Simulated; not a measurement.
Related calculations, starting from MoS2 (2H monolayer).

The cell holds 3 atoms: 1 Mo and 2 S. Its edges and angles: a = 3.185 Å, b = 3.185 Å, c = 29.500 Å, α = 90.0°, β = 90.0°, γ = 120.0°. Vacuum lies along c.

```xyz
3
Lattice="3.1845 0.0000 0.0000 -1.5923 2.7579 0.0000 0.0000 0.0000 29.5000" Properties=species:S:1:pos:R:3
Mo    0.0000    1.8386   14.7500
S     1.5923    0.9193   16.3126
S     1.5923    0.9193   13.1874
```

The structure was relaxed with PBE. The runs that relaxed it are not among those shown. PAW set soft_2, made with PBE.

G0W0 on PBE, 12×12×1 mesh, default PAW files, bands and screening cutoff raised together. Program: an electronic-structure code.

```csv
run,1000 / bands,G0W0 gap (eV)
"786 bands, 120 eV",1.272,2.419
"433 bands, 80 eV",2.309,2.406
"100 bands, 28 eV",10,2.408
```

**Question.** Fit the values against 1000 / bands by a straight line and predict the withheld run, 208 bands, 48 eV (1000 / bands = 4.808). How good is the prediction?

Least squares: the means are x = 4.527 and y = 2.411 eV; Σ(x − x̄)(y − ȳ) = -0.03339 and Σ(x − x̄)² = 45.46, so the slope is -0.0007344.

G0W0: 2.414 −0.00073 x eV, with an r.m.s. residual of 0.005 eV. It predicts 2.411 eV; the run gave 2.416 eV, a miss of +0.005 eV, 39 % of the range of the series.

With all rows in place the slope between neighbours lies between -0.0125 and +0.003942, so the series is no line and its intercept is not to be trusted.

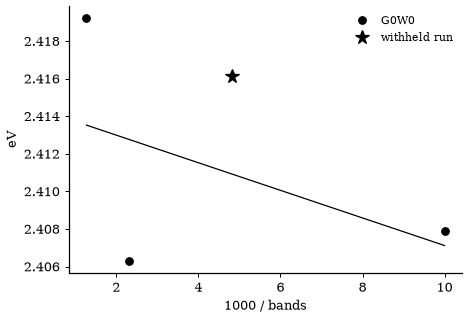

The fit and the withheld run.

Limits: not at the basis limit; no spin-orbit coupling.

[Paths, hosts, dates, memory and timing lines, banners, echoed tables and standing remarks are left out of the program output.]

Measured cost of this study's runs, whether or not they are used above (G0W0, PBE, MoS2, 3 atoms, k-mesh 12×12×1, cutoff 420 eV, contour deformation), all on 1 × NVIDIA H100 80GB HBM3 (shared by up to 3 runs) with 3 threads of AMD EPYC 7R13 (Zen 3), shared host:

| empty bands | screening cutoff | wall time |
| --- | --- | --- |
| 420 | 80 eV | 87 s |
| 195 | 48 eV | 35 s |
| 87 | 28 eV | 26 s |
| 773 | 120 eV | 2.3 min |

[Logs are printed without paths, hosts, clocks, repeated set-up lines and the standing remarks that a program may print on its own settings, such as how far it seeks lower states.]

[Runs of the session that timed out or met a known fault of the program may be left out.]

[Cells called generated may have been cut or substituted from an entry of the Crystallography Open Database or the Materials Project.]

[Hosts, paths, dates, database ids (printed as entryN), source tags and the programs' standing remarks are cut or masked in the printed files.]
